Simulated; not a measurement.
# Hf2Co: one candidate structure

Aim: relax Hf2Co from this start, cubic Laves (C15) type (Fd-3m, No. 227), and see where it ends.

Computed with an electronic-structure code (DFT PBE, scalar-relativistic, plane waves, PAW, unless a step's input says otherwise).

1 further run of the same task is left out (it didn't finish).

## Step 1: Starting point

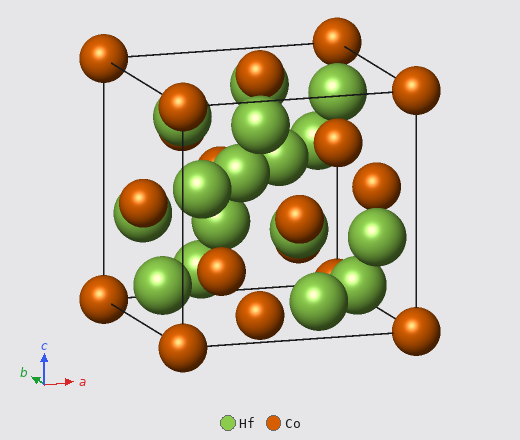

The starting structure, seen slightly off an axis (hafnium green, cobalt orange). Atoms on the faces are drawn again on the opposite ones. The cell drawn here is the conventional one.

Structure file:

```
CELL_PARAMETERS angstrom
0.00000 3.67388 3.67388
3.67388 0.00000 3.67388
3.67388 3.67388 0.00000
ATOMIC_POSITIONS crystal
Hf 0.62500 0.62500 0.62500
Hf 0.12500 0.62500 0.62500
Hf 0.62500 0.62500 0.12500
Hf 0.62500 0.12500 0.62500
Co 0.00000 0.00000 0.00000
Co 0.25000 0.25000 0.25000
```

## Step 2: Quick check of gap, pressure and forces

The input, input.yaml:

```yaml
crystal:
  lattice:
    - [0.0, 3.6738823709, 3.6738823709]
    - [3.6738823709, 0.0, 3.6738823709]
    - [3.6738823709, 3.6738823709, 0.0]
  atoms:
    - { symbol: Hf, position: [0.625, 0.625, 0.625] }
    - { symbol: Hf, position: [0.125, 0.625, 0.625] }
    - { symbol: Hf, position: [0.625, 0.625, 0.125] }
    - { symbol: Hf, position: [0.625, 0.125, 0.625] }
    - { symbol: Co, position: [0.0, 0.0, 0.0], spin: 3.0 }
    - { symbol: Co, position: [0.25, 0.25, 0.25], spin: 3.0 }
basis:
  ecutwfc: 420
kpoints:
  mp_grid: { grid: [4, 4, 4] }
hamiltonian:
  xc: pbe
scf:
  occupations: { method: gaussian, width: 0.1 }
  lower_state_search: "off"
output:
  forces: true
  stress: true
  eigenvalues: true
  populations: true
magnetization:
  spin_polarized: true
```

Started as:

```sh
$ dft run input.yaml --threads 1 --pin off --max-ram 2560MiB --backend cpu --events-out ev --progress --plain --runs-dir out
```

The log of the run, cut to the lines that bear on the results:

```text
[...]
SCF converged after 19 iterations
Magnetization: 1.6192 μB (69.8096 up, 68.1904 down)
Absolute magnetization: 2.9839 μB (∫|ρ↑−ρ↓|, with the PAW one-centre terms)
Spin contamination: 0.3708 ħ² per cell (⟨S²⟩ above its minimum at these occupations)
Per-site moments (μB) at R_I (Å): [(-0.05550169028430173, 1.071603694319854), (-0.0555016902843011, 1.071603694319854), (-0.05550169028430155, 1.071603694319854), (-0.05550169028430095, 1.071603694319854), (1.1216076337040823, 1.2565667140307129), (1.1216076337040826, 1.2565667140307129)]
Free energy (F): -73131.140617 eV
[...]
E sigma→0 (E₀):  -73131.116079 eV
Entropy (-TS):   -0.049075 eV (-8.179 meV/atom)
[...]
  atom   4  Hf     0.00000000    -0.00000000     0.00000000
  atom   5  Co     0.00000000    -0.00000000     0.00000000
  atom   6  Co     0.00000000     0.00000000    -0.00000000
[...]
--- Stress (GPa, compression-positive) ---
       23.445343       0.000000       0.000000
        0.000000      23.445343      -0.000000
        0.000000       0.000000      23.445343
  P = ⅓ Tr σ = 23.4453 GPa (234.453 kbar)
--- Band table (eV; the first three rows and the last of 16) ---
[...]
--- Löwdin populations: 6 sites ---
  site symbol       q [e]    m [muB]
     0     Hf     26.1355    -0.1480
     1     Hf     26.1355    -0.1480
     2     Hf     26.1355    -0.1480
     3     Hf     26.1355    -0.1480
     4     Co     16.4682     1.1393
     5     Co     16.4682     1.1393
  spilling = 0.003781 (of n_electrons = 138.000000)
```

It took 26 s on 1 thread of Arm Neoverse V1, shared host; peak memory 0.46 GiB.

By site:

```
atom  moment in the atom's sphere (μB)  Löwdin electrons
 Hf1                             -0.06             26.14
 Hf2                             -0.06             26.14
 Hf3                             -0.06             26.14
 Hf4                             -0.06             26.14
 Co5                              1.12             16.47
 Co6                              1.12             16.47
```

The Löwdin counts miss 0.52 of the 138 electrons, which the atomic orbitals do not span, so they are no charges.

From the probe: pressure 23.4 GPa, largest force 0.00 eV/Å, gap on this mesh none (metal). Stress or forces are large, so a loose relaxation on a coarse mesh comes first.

[end of part 1 of 3]
